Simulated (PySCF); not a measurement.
Input

```
{"job": {"kind": "nmr", "xc": "PBE0", "basis": "pcSseg-1"}, "charge": 0, "multiplicity": 1}
O      2.448386    -1.238962     0.066073
C      2.010651    -0.127565    -0.044007
C      0.559490     0.192679    -0.039071
C     -0.421720    -0.789336     0.097425
C     -1.725642    -0.309961     0.080118
N     -1.975674     0.984658    -0.057258
N     -1.009627     1.832505    -0.178082
N      0.225623     1.477713    -0.172822
H      2.647371     0.765209    -0.160116
H     -0.164143    -1.830901     0.206974
H     -2.589290    -0.953369     0.174800
```

Run with:

```sh
OMP_NUM_THREADS=1 python probes_run.py task.json out
```

Geometry: GFN2-xTB.

The calculation used PBE0/pcSseg-1, SCF density, gas phase, non-relativistic in PySCF.

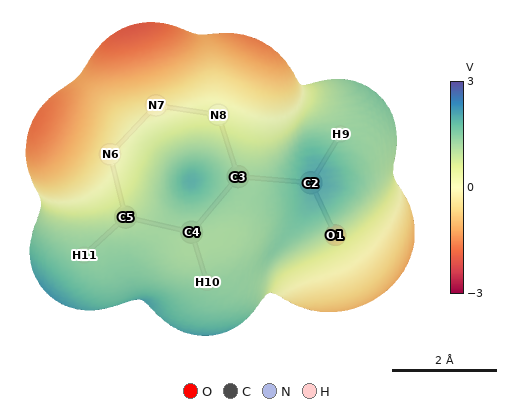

C4H3N3O. The electrostatic potential painted on the density surface at 0.004 e/bohr³, seen at a tilt; red is negative and blue positive.

Where is the surface potential most negative and most positive?

The most negative region (about −2.0 V, or −46 kcal/mol for a unit charge) lies over N7, the most positive (about +2.2 V, or +51 kcal/mol for a unit charge) over C5, H10 and H11. N7 is a likely acceptor of a hydrogen bond.

How polar is the molecule by this calculation?

Its dipole moment is 2.80 D.

Timing: the PBE0/pcSseg-1 NMR shielding run behind this (11 atoms in its input) took 21 s (wall time) on one thread of Arm Neoverse V1, with a peak memory of 0.7 GiB. The host was shared with other jobs, which can slow a run.
